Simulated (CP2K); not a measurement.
**Inner-shell spectrum of vinylallene**

Aim: the absorption lines of gas-phase vinylallene (C K edge), atom by atom, and how they depend on functional, basis and the core-level correction.

Method: linear-response TDDFT with core-valence separation, all-electron GAPW, in CP2K 2026.2.

## (1) The structure

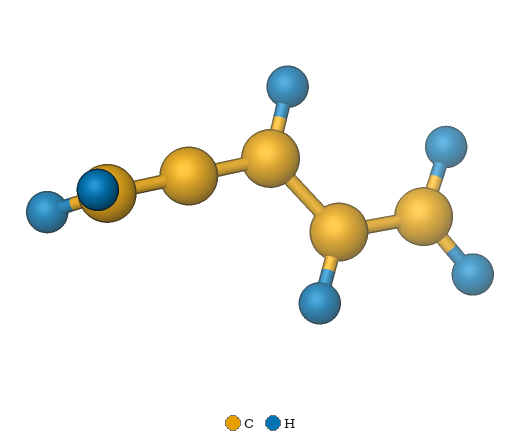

The cell as given, tilted (carbon orange, hydrogen blue).

Bond lengths: C1–C2 1.298 Å, C2–C3 1.300 Å, C3–C4 1.441 Å, C4–C5 1.338 Å, C1–H6 1.084 Å, C1–H7 1.084 Å, C3–H8 1.085 Å, C4–H9 1.088 Å, C5–H10 1.085 Å, C5–H11 1.086 Å. Angles: C1–C2–C3 179.9°, C2–C1–H6 120.6°, C2–C1–H7 120.6°, H6–C1–H7 118.7°, C2–C3–C4 121.5°, C2–C3–H8 119.4°, C4–C3–H8 119.1°, C3–C4–C5 123.2°, C3–C4–H9 117.5°, C5–C4–H9 119.3°, C4–C5–H10 122.2°, C4–C5–H11 120.4°, H10–C5–H11 117.3°.

## (2) Relaxing the start structure

The start structure is a rough guess, built from the bonding pattern.

The input, run.inp:

```
&GLOBAL
  PROJECT mol
  RUN_TYPE GEO_OPT
  PRINT_LEVEL LOW
  PREFERRED_DIAG_LIBRARY SCALAPACK
&END GLOBAL
&MOTION
  &GEO_OPT
    OPTIMIZER BFGS
    MAX_ITER 60
    MAX_FORCE 6.0E-4
    MAX_DR 6.0E-3
    RMS_DR 3.0E-3
  &END GEO_OPT
&END MOTION
&FORCE_EVAL
  &DFT
    BASIS_SET_FILE_NAME BASIS_MOLOPT_UZH
    POTENTIAL_FILE_NAME POTENTIAL_UZH
    CHARGE 0
    &MGRID
      CUTOFF 320
      REL_CUTOFF 40
    &END MGRID
    &SCF
      EPS_SCF 1.0E-6
      MAX_SCF 60
    &END SCF
    &XC
      &XC_FUNCTIONAL PBE
      &END XC_FUNCTIONAL
    &END XC
  &END DFT
  &SUBSYS
    &CELL
      ABC 13 13 13
      PERIODIC XYZ
    &END CELL
    &TOPOLOGY
      &CENTER_COORDINATES
      &END CENTER_COORDINATES
    &END TOPOLOGY
    &COORD
      C     1.949700    1.444500    0.764700
      C     0.918000    0.663500    0.661300
      C    -0.115400   -0.119000    0.560200
      C    -0.671200   -0.471900   -0.721400
      C    -1.733000   -1.273800   -0.863900
      H     2.953600    1.036200    0.764400
      H     1.823600    2.517800    0.847000
      H    -0.571700   -0.516900    1.461100
      H    -0.193100   -0.058300   -1.607500
      H    -2.245800   -1.711900   -0.013600
      H    -2.114700   -1.510200   -1.852300
    &END COORD
    &KIND C
      BASIS_SET TZV2P-MOLOPT-PBE-GTH-q4
      POTENTIAL GTH-PBE-q4
    &END KIND
    &KIND H
      BASIS_SET TZV2P-MOLOPT-PBE-GTH-q1
      POTENTIAL GTH-PBE-q1
    &END KIND
  &END SUBSYS
&END FORCE_EVAL
```

Run with:

```
$ OMP_NUM_THREADS=2 cp2k.psmp -i run.inp -o run.out
```

Numbers of over 12 decimals in the logs are rounded to 6 here.

The log of the run:

```text
 [... set-up and first SCF ...]
    18 DIIS/Diag.  0.11E-05    1.0     0.00000084       -31.9208117350 -4.73E-12
  *** SCF run converged in    18 steps ***
  Electronic density on regular grids:        -26.0000000000        0.0000000000
  Core density on regular grids:               25.9999999979       -0.0000000021
  Total charge density on r-space grids:       -0.0000000020
  Total charge density g-space grids:          -0.0000000020
  Overlap energy of the core charge distribution:               6.89833e-06
[...]
Total charge density on r-space grids:       -0.0000000021
  Total charge density g-space grids:          -0.0000000021
  Overlap energy of the core charge distribution:               5.31235e-06
  Self energy of the core charge distribution:                -75.096402
  Core Hamiltonian energy:                                     23.644920
  Hartree energy:                                              30.262652
  Exchange-correlation energy:                                -10.733675
  Total energy:                                               -31.922501
 ENERGY| Total FORCE_EVAL ( QS ) energy [hartree]            -31.922501
```

Elapsed: 3 min, on 2 threads of Arm Neoverse V1, shared host; peak memory 1.1 GiB.

The optimisation converged. Bond lengths (Å): C1–C2 1.308, C2–C3 1.321, C3–C4 1.458, C4–C5 1.345, C–H 1.089 to 1.095.

## (3) C K edge, PBEh(45%), aug-cc-pVDZ

One atom of each bonding pattern is excited: C1 (bonded to C and 2 H), C2 (bonded to 2 C), C3 (bonded to 2 C and H), C4 (bonded to 2 C and H) and C5 (bonded to C and 2 H).

The input, run.inp:

```
&GLOBAL
  PROJECT mol
  RUN_TYPE ENERGY
  PRINT_LEVEL LOW
  PREFERRED_DIAG_LIBRARY SCALAPACK
&END GLOBAL
&FORCE_EVAL
  &DFT
    BASIS_SET_FILE_NAME EMSL_BASIS_SETS
    POTENTIAL_FILE_NAME POTENTIAL
    AUTO_BASIS RI_XAS MEDIUM
    CHARGE 0
    &MGRID
      CUTOFF 300
      REL_CUTOFF 50
      NGRIDS 5
    &END MGRID
    &QS
      METHOD GAPW
    &END QS
    &POISSON
      PERIODIC NONE
      PSOLVER WAVELET
    &END POISSON
    &SCF
      SCF_GUESS ATOMIC
      EPS_SCF 1.0E-07
      MAX_SCF 60
    &END SCF
    &XC
      &XC_FUNCTIONAL
        &HYB_GGA_XC_PBEH
          _BETA 0.45
        &END HYB_GGA_XC_PBEH
      &END XC_FUNCTIONAL
      &HF
        FRACTION 0.45
        &MEMORY
          MAX_MEMORY 4800
        &END MEMORY
      &END HF
    &END XC
    &XAS_TDP
      &DONOR_STATES
        DEFINE_EXCITED BY_INDEX
        ATOM_LIST 1 2 3 4 5
        STATE_TYPES 1s 1s 1s 1s 1s
        N_SEARCH 5
        LOCALIZE
      &END DONOR_STATES
      TAMM_DANCOFF T
      N_EXCITED 30
      GRID C 150 200
      &KERNEL
        RI_REGION 3
        &XC_FUNCTIONAL
          &HYB_GGA_XC_PBEH
            _BETA 0.45
          &END HYB_GGA_XC_PBEH
        &END XC_FUNCTIONAL
        &EXACT_EXCHANGE
          FRACTION 0.45
        &END EXACT_EXCHANGE
      &END KERNEL
    &END XAS_TDP
    &LOCALIZE
    &END LOCALIZE
  &END DFT
  &SUBSYS
    &CELL
      ABC 14 14 14
      PERIODIC NONE
    &END CELL
    &TOPOLOGY
      &CENTER_COORDINATES
      &END CENTER_COORDINATES
    &END TOPOLOGY
    &COORD
      C     1.972395    1.475225    0.798561
      C     0.940650    0.682570    0.663763
      C    -0.103350   -0.115713    0.527544
      C    -0.691648   -0.493116   -0.751996
      C    -1.758685   -1.302503   -0.878393
      H     2.993096    1.084690    0.815894
      H     1.851452    2.556719    0.899436
      H    -0.566837   -0.523582    1.432353
      H    -0.217789   -0.077941   -1.644444
      H    -2.254753   -1.731247   -0.006029
      H    -2.164531   -1.555103   -1.856690
    &END COORD
    &KIND C
      BASIS_SET aug-cc-pVDZ
      POTENTIAL ALL
    &END KIND
    &KIND H
      BASIS_SET aug-cc-pVDZ
      POTENTIAL ALL
    &END KIND
  &END SUBSYS
&END FORCE_EVAL
```

The log of the run:

```text
[banner, memory and clock lines left out]
 [... set-up lines ...]
 [... banner ...]
 TOTAL NUMBERS AND MAXIMUM NUMBERS
  Total number of            - Atomic kinds:                                   2
                             - Atoms:                                         11
                             - Shell sets:                                    70
                             - Shells:                                        75
                             - Primitive Cartesian functions:                127
                             - Cartesian basis functions:                    179
                             - Spherical basis functions:                    169
  Maximum angular momentum of the orbital basis functions:                     2
 SCF PARAMETERS         Density guess:                                    ATOMIC
                        max_scf:                                              60
                        max_scf_history:                                       0
                        max_diis:                                              4
                        eps_scf:                                        1.00E-07
                        eps_scf_history:                                0.00E+00
                        eps_diis:                                       1.00E-01
                        eps_eigval:                                     1.00E-05
                        level_shift [a.u.]:                             0.000000
                        Mixing method:                           DIRECT_P_MIXING
                        No outer SCF
 Extrapolation method: initial_guess
 Number of electrons:                                                         36
 Number of occupied orbitals:                                                 18
 Number of molecular orbitals:                                                18
 Number of orbital functions:                                                169
 Number of independent orbital functions:                                    169
 SCF WAVEFUNCTION OPTIMIZATION
  Step     Update method      Time    Convergence         Total energy    Change
     1 P_Mix/Diag. 0.40E+00   10.4     1.35944028      -195.0649721798 -1.95E+02
     2 P_Mix/Diag. 0.40E+00    2.8     0.59867215      -194.4035715933  6.61E-01
     3 P_Mix/Diag. 0.40E+00    2.9     0.36784064      -194.1158157362  2.88E-01
     4 P_Mix/Diag. 0.40E+00    2.9     0.22273925      -193.9858408445  1.30E-01
     5 P_Mix/Diag. 0.40E+00    2.9     0.13384909      -193.9238290983  6.20E-02
     6 P_Mix/Diag. 0.40E+00    2.8     0.07992694      -193.8925607913  3.13E-02
     7 DIIS/Diag.  0.22E-02    2.8     0.09880919      -193.8760133822  1.65E-02
     8 DIIS/Diag.  0.25E-03    2.8     0.00018765      -193.8545362875  2.15E-02
     9 DIIS/Diag.  0.16E-03    2.8     0.00055543      -193.8545364506 -1.63E-07
    10 DIIS/Diag.  0.18E-03    2.8     0.00018847      -193.8545366319 -1.81E-07
    11 DIIS/Diag.  0.29E-04    2.8     0.00005757      -193.8545366816 -4.97E-08
    12 DIIS/Diag.  0.49E-05    2.8     0.00000639      -193.8545366826 -9.82E-10
    13 DIIS/Diag.  0.53E-05    2.8     0.00000538      -193.8545366826 -2.16E-12
    14 DIIS/Diag.  0.51E-06    2.8     0.00000076      -193.8545366826 -2.88E-11
    15 DIIS/Diag.  0.35E-06    2.8     0.00000049      -193.8545366826 -4.55E-13
    16 DIIS/Diag.  0.14E-06    2.8     0.00000011      -193.8545366826 -1.42E-13
    17 DIIS/Diag.  0.63E-07    2.8     0.00000005      -193.8545366826  2.84E-14
  *** SCF run converged in    17 steps ***
  Electronic density on regular grids:        -26.6627857257        9.3372142743
  Core density on regular grids:               36.0000000000       -0.0000000000
  Hard and soft densities (Lebedev):         -203.5973797654     -194.2601651617
  Total Rho_soft + Rho1_hard - Rho1_soft      -36.0000003294
  Total charge density (r-space):              -0.0000003294
  Total Rho_soft + Rho0_soft (g-space):        -0.0000003837
  Overlap energy of the core charge distribution:               2.28078e-05
  Self energy of the core charge distribution:               -154.026577
  Core Hamiltonian energy:                                    -33.986049
  Hartree energy:                                              63.097113
  Exchange-correlation energy:                                 -6.581974
  Hartree-Fock Exchange energy:                               -12.568327
  GAPW| Exc from hard and soft atomic rho1:                    -9.875373
  GAPW| local Eh = 1 center integrals:                        -39.913373
  Total energy:                                              -193.854537
  !===========================================================================!
  !                              XAS TDP                                      !
  !    Starting TDDFPT driven X-rays absorption spectroscopy calculations     !
  !===========================================================================!
  # Create and initialize the XAS_TDP environment
 LOCALIZE| The spread relative to a set of orbitals is computed
 LOCALIZE| Orbitals to be localized: Those with index between          1 and        5
 LOCALIZE| Spread defined by the Berry phase operator
 LOCALIZE| Optimal unitary transformation generated by Jacobi algorithm
[...]
[... set-up lines ...]
  XAS_TDP| Exact Exchange Kernel: Yes
  EXACT_EXCHANGE| Scale: 0.450
  EXACT_EXCHANGE| Potential : Coulomb
  EXACT_EXCHANGE| EPS_SCREENING: 1.0E-08
  XAS_TDP| Overlap matrix occupation:  1.00
  # Localizing core orbitals for better identification
    Spread Functional     sum_in -w_i ln(|z_in|^2)    sum_in w_i(1-|z_in|^2)
                          sum_in w_i(1-|z_in|^2)/n
    Initial Spread (Berry) :                 0.6908367074        0.6898253792
                                             0.1379650758
    Localization by iterative Jacobi rotation
    Localization  for spin   1 converged in      2 iterations
    Spread Functional     sum_in -w_i ln(|z_in|^2)    sum_in w_i(1-|z_in|^2)
                          sum_in w_i(1-|z_in|^2)/n
    Total Spread (Berry) :                   0.4922781236        0.4918227815
                                             0.0983645563
  # Diagonalize localized MOs wrt the KS matrix in the subspace of each excited
    atom for better donor state identification.
  # Assign the relevant subset of the    5  lowest energy MOs to excited atoms
                    Associated    Associated        Distance to   MO spread (Ang^2)
  Spin  MO index    atom index     atom kind    MO center (Ang)   -w_i ln(|z_ij|^2)
     1         1             2             C          6.150E-06           2.757E-02
     1         2             3             C          5.399E-05           2.757E-02
     1         3             4             C          1.839E-05           2.757E-02
     1         4             1             C          5.678E-05           2.757E-02
     1         5             5             C          2.433E-06           2.757E-02
  # Integrating the xc kernel on the atomic grids ...
      Excited atom, natoms in RI_REGION:
                 1                    5
                 2                    8
                 3                    8
                 4                    8
                 5                    7
  # Computing the RI 3-center Coulomb integrals ...
  # Computing the RI 3-center Exchange integrals for batch    1(/   3) of 2 atoms of kind: C
  # Start of calculations for donor state of type 1s for atom   3 of kind C
    The following localized MO(s) have been associated with the donor state(s)
    based on the overlap with the components of a minimal STO basis:
                                             Spin   MO index     overlap(sum)
                                                1          2          0.97813
    The next best overlap for spin 1 is 0.00000 for MO with index    1
    Mulliken population analysis retricted to the associated MO(s) yields:
                                                  Spin  MO index     charge
                                                     1         2      0.976
    Calculations done:
    First singlet XAS excitation energy (eV):                281.723074
  # Start of calculations for donor state of type 1s for atom   4 of kind C
    The following localized MO(s) have been associated with the donor state(s)
    based on the overlap with the components of a minimal STO basis:
                                             Spin   MO index     overlap(sum)
                                                1          3          0.98427
    The next best overlap for spin 1 is 0.00000 for MO with index    1
    Mulliken population analysis retricted to the associated MO(s) yields:
                                                  Spin  MO index     charge
                                                     1         3      0.983
    Calculations done:
    First singlet XAS excitation energy (eV):                281.242346
  # Computing the RI 3-center Exchange integrals for batch    2(/   3) of 1 atoms of kind: C
  # Start of calculations for donor state of type 1s for atom   5 of kind C
    The following localized MO(s) have been associated with the donor state(s)
    based on the overlap with the components of a minimal STO basis:
                                             Spin   MO index     overlap(sum)
                                                1          5          0.98643
    The next best overlap for spin 1 is 0.00000 for MO with index    1
    Mulliken population analysis retricted to the associated MO(s) yields:
                                                  Spin  MO index     charge
                                                     1         5      0.986
    Calculations done:
    First singlet XAS excitation energy (eV):                280.721669
  # Computing the RI 3-center Exchange integrals for batch    3(/   3) of 2 atoms of kind: C
  # Start of calculations for donor state of type 1s for atom   1 of kind C
    The following localized MO(s) have been associated with the donor state(s)
    based on the overlap with the components of a minimal STO basis:
                                             Spin   MO index     overlap(sum)
                                                1          4          0.98621
    The next best overlap for spin 1 is 0.00000 for MO with index    1
    Mulliken population analysis retricted to the associated MO(s) yields:
                                                  Spin  MO index     charge
                                                     1         4      0.985
    Calculations done:
    First singlet XAS excitation energy (eV):                281.621343
  # Start of calculations for donor state of type 1s for atom   2 of kind C
    The following localized MO(s) have been associated with the donor state(s)
    based on the overlap with the components of a minimal STO basis:
                                             Spin   MO index     overlap(sum)
                                                1          1          0.98518
    The next best overlap for spin 1 is 0.00000 for MO with index    1
    Mulliken population analysis retricted to the associated MO(s) yields:
                                                  Spin  MO index     charge
                                                     1         1      0.984
    Calculations done:
    First singlet XAS excitation energy (eV):                281.437374
  !===========================================================================!
  !     End of TDDFPT driven X-rays absorption spectroscopy calculations      !
  !===========================================================================!
 ENERGY| Total FORCE_EVAL ( QS ) energy [hartree]           -193.854537
```

The job ended after 74 s (2 threads; peak memory 1.9 GiB).

169 basis functions. The leading line of an atom is its first one with 35 % of the strongest within 2.5 eV of its lowest line over the strength cut. The first lines with a strength over 0.0015, states within 0.01 eV together:

| atom | energy (eV) | states | strength, one atom |
| --- | --- | --- | --- |
| C1 (bonded to C and 2 H) | 281.62 | 1 | 0.0472 |
|  | 283.15 | 1 | 0.0021 |
|  | 284.30 | 1 | 0.0034 |
|  | 285.22 | 1 | 0.0148 |
|  | 285.50 | 1 | 0.0033 |
|  | 285.54 | 1 | 0.0032 |
|  | 286.33 | 1 | 0.0032 |
| C2 (bonded to 2 C) | 281.44 | 1 | 0.0544 |
|  | 281.66 | 1 | 0.0573 |
|  | 287.45 | 1 | 0.0018 |
|  | 288.54 | 1 | 0.0019 |
|  | 289.14 | 1 | 0.0022 |
|  | 289.25 | 2 | 0.0038 |
|  | 289.82 | 1 | 0.0028 |
| C3 (bonded to 2 C and H) | 281.72 | 1 | 0.0390 |
|  | 283.67 | 1 | 0.0039 |
|  | 284.58 | 1 | 0.0131 |
|  | 284.87 | 1 | 0.0038 |
|  | 285.32 | 1 | 0.0050 |
|  | 285.95 | 1 | 0.0020 |
|  | 286.63 | 1 | 0.0030 |
| C4 (bonded to 2 C and H) | 281.24 | 1 | 0.0476 |
|  | 284.59 | 1 | 0.0089 |
|  | 284.62 | 1 | 0.0092 |
|  | 284.79 | 1 | 0.0095 |
|  | 286.17 | 1 | 0.0027 |
|  | 286.56 | 1 | 0.0045 |
|  | 287.01 | 1 | 0.0015 |
| C5 (bonded to C and 2 H) | 280.72 | 1 | 0.0486 |
|  | 284.07 | 1 | 0.0065 |
|  | 284.41 | 1 | 0.0155 |
|  | 285.27 | 1 | 0.0020 |
|  | 285.73 | 1 | 0.0052 |
|  | 285.80 | 1 | 0.0033 |
|  | 285.88 | 1 | 0.0027 |

On this uncorrected scale the thresholds (GW2X ionisation energy less its shift, from the run below) lie at C1 286.3, C2 286.7, C3 286.4, C4 286.3 and C5 285.9 eV; lines above them are discretised continuum.

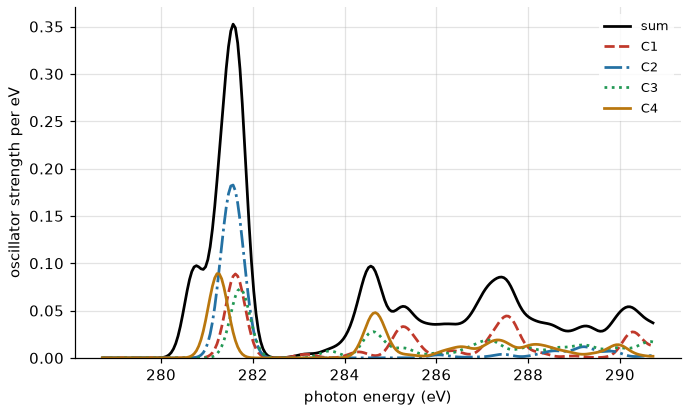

The C K spectrum of all atoms, Gaussian full width 0.5 eV.

(Part 1 of 3 ends here.)

[Banner, clock and machine lines of the logs are left out without a mark of their own.]

[Logs are printed without paths, hosts, clocks, repeated set-up lines and the standing remarks that a program may print on its own settings, such as how far it seeks lower states.]

[Hosts, paths, dates, database ids (printed as entryN), source tags and the programs' standing remarks are cut or masked in the printed files.]
